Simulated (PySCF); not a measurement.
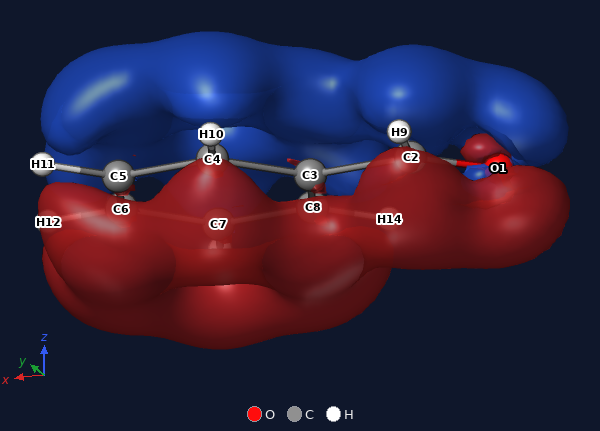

*C$_{7}$H$_{6}$O, SMILES `O=Cc1ccccc1`. Change of the electron density in a uniform field of 0.51 V/Å, surfaces at ±0.002 e/Å³ (blue: gain, red: loss).*

Method: PBE/6-31+G*; geometry: GFN2-xTB; program: PySCF. No frequency check shows the geometry to be a minimum. The basis has diffuse s and p functions alone, which still leaves polarisabilities too small, most of all across bonds.

The field was applied in both directions; the picture shows the one opposite to the script's first.

Q: Along which Cartesian direction does the field point?

A: Along −z: electrons gather on the +z side, against the field.

Q: How large is the response?

A: The induced dipole is 1.15 D (along the field); α along this axis, from the fields in both directions, is 45 bohr³ (6.7 Å³).

Cost: the PySCF run behind this (14 atoms in its input) needed 81 s of wall time on one thread of Arm Neoverse V2. The host was shared with other jobs.
